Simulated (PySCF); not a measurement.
```xyz
19

C     0.8942   -1.3330   -0.4661
C     0.3268   -0.0584    0.0137
C     1.3387    1.0254    0.2562
C     2.5353    1.0856   -0.2968
C    -0.3817   -0.4681    1.2986
C    -1.6952   -0.5334    1.1433
C    -2.1243   -0.1458   -0.2388
C    -0.8497    0.4499   -0.8575
H     0.2813   -2.0107   -1.0284
H     1.8025   -1.7092   -0.0356
H     1.0039    1.8063    0.9277
H     2.8825    0.3266   -0.9776
H     3.2124    1.8989   -0.0968
H     0.1833   -0.7216    2.1780
H    -2.4063   -0.8423    1.8911
H    -2.9510    0.5664   -0.2291
H    -2.4617   -1.0318   -0.7845
H    -0.8852    1.5389   -0.8054
H    -0.7156    0.1656   -1.8993
```

Geometry: GFN2-xTB.

The calculation used UKS B3LYP, pcH-1 on C H, non-relativistic, mean-field spin-orbit, GIAO (PySCF 2.14.0, density-fitted response routines).

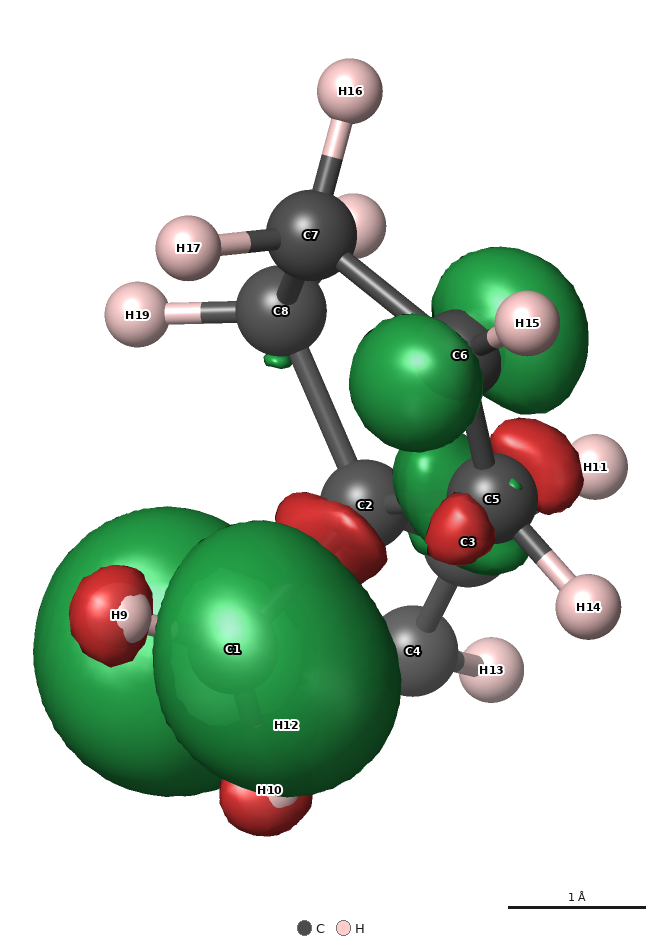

C8H11 (SMILES [CH2][C@]1(C=C)C=CCC1) (doublet). Isosurfaces of the spin density at +0.02 (green) and −0.02 e/Å³ (red), seen at an oblique angle.

Q: Where is the unpaired spin?

A: The unpaired spin (1 electron) lies mostly on C1 (about 0.7) and C6 (about 0.1), in electrons by Hirshfeld's partition.

Run time: the PySCF run behind this (19 atoms in its input) took 1.8 min on one thread of Arm Neoverse V1, with a peak memory of 0.96 GiB. The host was shared, so the time is rough.
